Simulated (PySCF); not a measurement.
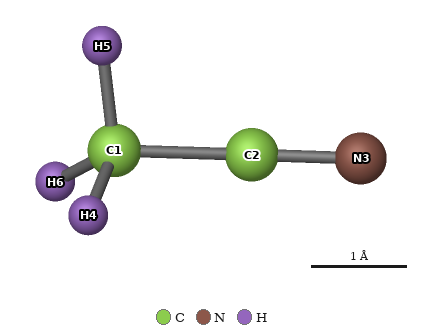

Fig. 1: The input geometry (ball-and-stick view, seen at a tilt; atoms are numbered from 1 in the order of the input). Bond lengths as drawn: C–C 1.45 Å, C–H 1.07 to 1.14 Å and C–N 1.15 Å.

Run report: C2H3N, NMR shielding calculation

The run: NMR shielding calculation of C2H3N, SMILES CC#N. Method and program: GIAO B3LYP/pcSseg-1 NMR shielding, non-relativistic, gas phase (PySCF 2.14.0).

The geometry comes from this level: GFN2-xTB, MD frame at 4500 fs, 500 K. Figures and captions count atoms from 1; the log counts them from 0 in places.

### Input
```
{"job": {"kind": "nmr", "xc": "B3LYP", "basis": "pcSseg-1", "pop": false}, "charge": 0, "multiplicity": 1}
C     -5.468984    -4.094986     3.714894
C     -4.553572    -5.219801     3.682336
N     -3.814411    -6.094922     3.743078
H     -5.990773    -4.151154     4.715590
H     -4.714362    -3.247480     3.648268
H     -6.266709    -4.003654     3.008876
```

The first line tells a small driver script what to run in PySCF; the rest is the geometry in Å.

Launch command:
```bash
OMP_NUM_THREADS=1 python <driver script> task.json out
```

### What the program printed
```
coarse grid: 5096 points
cycle   1  E = -132.6653288560  dE =  2.351e-01  |g| = 4.342e-01  |ddm| = 2.134e+00
cycle   2  E = -132.4867651891  dE =  1.786e-01  |g| = 9.960e-01  |ddm| = 1.178e+00
cycle   3  E = -132.7110458977  dE = -2.243e-01  |g| = 9.323e-02  |ddm| = 7.889e-01
cycle   4  E = -132.7131039008  dE = -2.058e-03  |g| = 2.557e-02  |ddm| = 8.341e-02
cycle   5  E = -132.7132555766  dE = -1.517e-04  |g| = 5.563e-03  |ddm| = 2.109e-02
cycle   6  E = -132.7132629784  dE = -7.402e-06  |g| = 6.580e-04  |ddm| = 4.449e-03
final grid: 49528 points
cycle   7  E = -132.7366934519  dE = -9.181e-06  |g| = 3.122e-03  |ddm| = 1.006e-02
cycle   8  E = -132.7366927964  dE =  6.555e-07  |g| = 3.538e-03  |ddm| = 4.404e-03
cycle   9  E = -132.7366957824  dE = -2.986e-06  |g| = 6.197e-04  |ddm| = 2.303e-03
cycle  10  E = -132.7366958586  dE = -7.617e-08  |g| = 1.914e-04  |ddm| = 5.066e-04
cycle  11  E = -132.7366958657  dE = -7.152e-09  |g| = 3.781e-05  |ddm| = 1.138e-04
cycle  12  E = -132.7366958661  dE = -3.555e-10  |g| = 6.292e-06  |ddm| = 3.590e-05
```

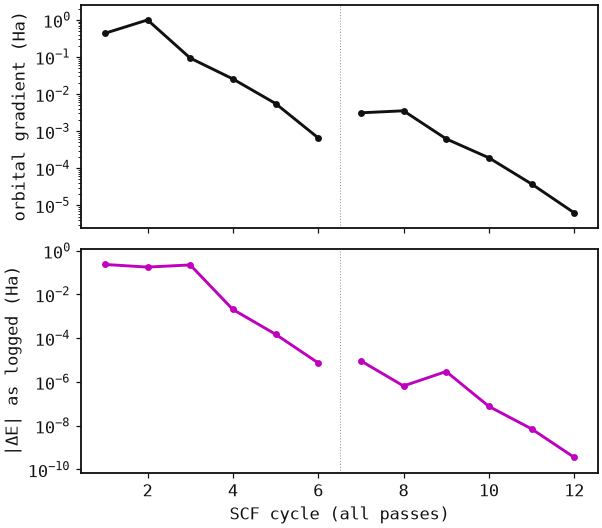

Fig. 2: Convergence of the self-consistent field: orbital gradient and size of the energy change against the SCF cycle. The dotted line marks the change from a coarse to the final integration grid. The first 6 cycles use a coarse grid, the final grid takes over at cycle 7, and the field converges after 12 cycles in all.

```
converged SCF energy = -132.7366958661

GIAO shielding tensors (ppm)
atom      isotropic    diamagn.    paramagn.     s11        s22        s33       span
  0 C      177.765     249.711     -71.946    164.918    177.201    191.176     26.258
  1 C       63.145     257.144    -193.998    -51.375    -51.306    292.116    343.491
  2 N      -35.874     339.963    -375.837   -216.342   -197.983    306.702    523.044
  3 H       28.693      16.916      11.777     24.083     27.313     34.683     10.599
  4 H       28.339      40.990     -12.651     23.237     27.321     34.460     11.223
  5 H       30.178      28.093       2.086     26.280     27.640     36.614     10.334
```

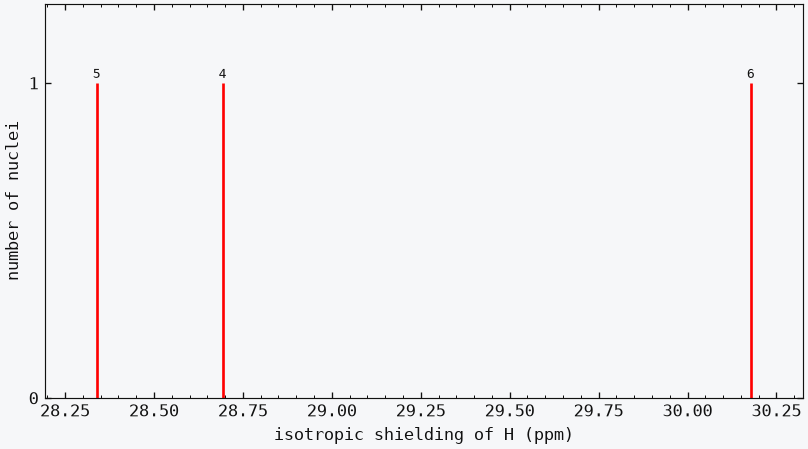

Fig. 3: Isotropic shieldings of the hydrogen nuclei in this fixed geometry, labelled by atom number; shielding grows to the right, so chemical shift grows to the left. The least shielded is H5 (28.3 ppm), the most shielded H6 (30.2 ppm).

### Results in brief

```csv
quantity,value
outcome,converged
total energy,−132.736696 hartree
HOMO,−9.16 eV
LUMO,0.44 eV
dipole moment,3.93 D
"isotropic shielding, C",63.1 to 177.8 ppm
"isotropic shielding, N",−35.9 ppm
"isotropic shielding, H",28.3 to 30.2 ppm
hardware,"1 CPU thread, shared host"
wall time,1.6 s
peak memory,0.37 GiB
```

Hardware used: one thread of Intel Xeon at 2.8 GHz. The machine was shared with other jobs.
